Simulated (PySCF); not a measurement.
## Electronic structure of C$_{2}$H$_{2}$BGa (SMILES BC#[C][Ga]) in real space

```xyz
6

C     0.1498   -1.6497    0.3092
C    -0.0917   -2.2536    1.3654
B     0.4417   -0.9172   -0.9705
Ga   -0.4791   -3.2471    3.1066
H     1.2566   -1.3516   -1.7468
H    -0.1368    0.1093   -1.2292
```

Geometry: B3LYP-D3(BJ)/def2-SVP.

These are results of PySCF 2.14.0, Gaussian-basis quantum chemistry of an isolated molecule with PySCF, energy and nuclear gradient, functional PBE0, not measurements.

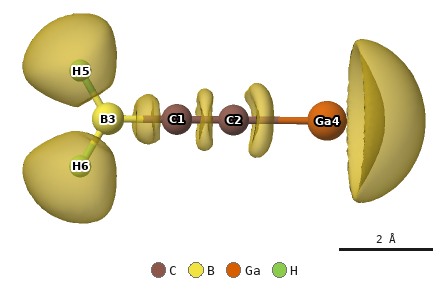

Figure 1. Isosurface of the electron localisation function at 0.85 (yellow), seen across its widest extent. Only the valence region is drawn (cores and ρ < 0.01 e/Å³ removed).

Q: Identify the bonds, lone pairs and shells in this picture.

A: At this value the surface marks out one region between bonded B–C atoms (shared pairs), one region between bonded C–C atoms (shared pairs), two regions around hydrogen nuclei, one lobe of the valence shell of C pointing towards Ga (polar bonds) and one lobe on Ga, pointing away from the bonds (lone pairs). Along the contacts the grid gives the following. C–C (1.24 Å): the ELF peaks at about 0.90 between the atoms (a short, multiple covalent bond). C–B (1.50 Å): the ELF peaks at about 0.95 between the atoms, as expected for localised, covalent bonding.

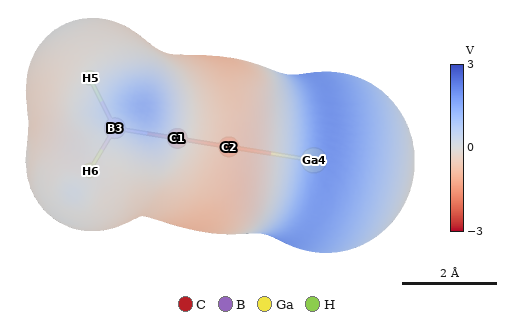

Figure 2. The electrostatic potential painted on the density surface at 0.002 e/bohr³, seen at a tilt; red is negative and blue positive.

Q: Describe the electrostatic potential map.

A: The most negative region (about −0.8 V) lies over C1 and C2, the most positive (about +2.0 V) over Ga4.

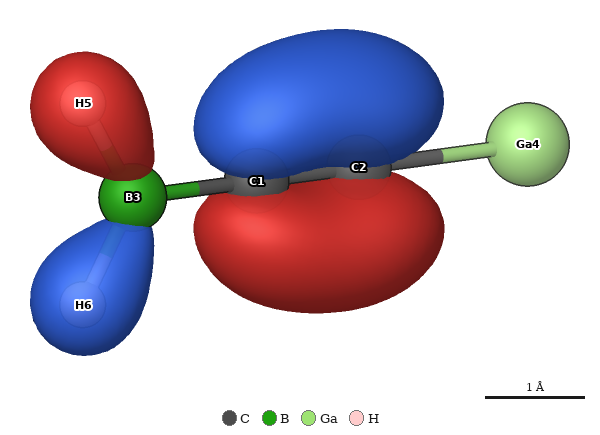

Figure 3. The HOMO−1 at ±0.15 Å⁻³ᐟ² (red and blue are the two phases), seen at a tilt.

Q: Describe this orbital and give its energy.

A: By Hirshfeld shares it lies mainly on C2 (about 45 %), C1 (about 30 %), B3 (about 10 %) and Ga4 (about 5 %); it is symmetric in the molecular plane (an in-plane orbital: σ, lone-pair or in-plane π type). Its energy is −7.63 eV.

Cost: the PySCF run behind this (6 atoms in its input) took 22 s (wall time) on 2 threads of Intel Xeon Platinum 8259CL (Skylake/Cascade Lake). The host was shared, so the time is rough.
